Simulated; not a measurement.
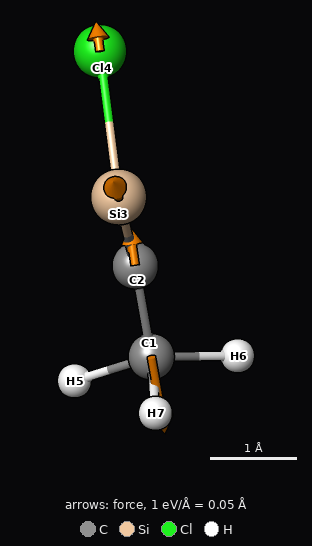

Starting geometry of C₂H₃ClSi with the computed forces as orange arrows. Style: ball-and-stick. Shown from a free direction.



These are results of RKS PBE-D4/def2-SVP, not measurements. Set-up: force threshold 0.03 eV/Å; at most 250 steps.

Is this structure relaxed? If not, where do the atoms go?

Answer. It isn't relaxed: the largest force vector, on C1, is 20.60 eV/Å. The final displacements follow the starting forces only in part (cosine between the two patterns 0.44). The energy falls by 516.0 kJ/mol in 9 geometry steps. The largest force component goes from 20 to 0.022 eV/Å. Cl4 moves most after the best rigid fit: 0.78 Å. By element the largest moves are Cl 0.78 Å, Si 0.37 Å, H 0.34 Å, C 0.23 Å. Some distances before and after: C1–Si3 2.528 → 3.050 Å, C1–C2 1.168 → 1.453 Å, C2–Si3 1.473 → 1.698 Å, Si3–Cl4 1.874 → 2.086 Å. Among the angles between lasting bonds that change: C2–Si3–Cl4 101.3° → 120.6°, C2–C1–H7 102.9° → 109.8°, H5–C1–H6 116.0° → 109.4°. The run took 10 s on 2 threads of Arm Neoverse V2, on a shared host.
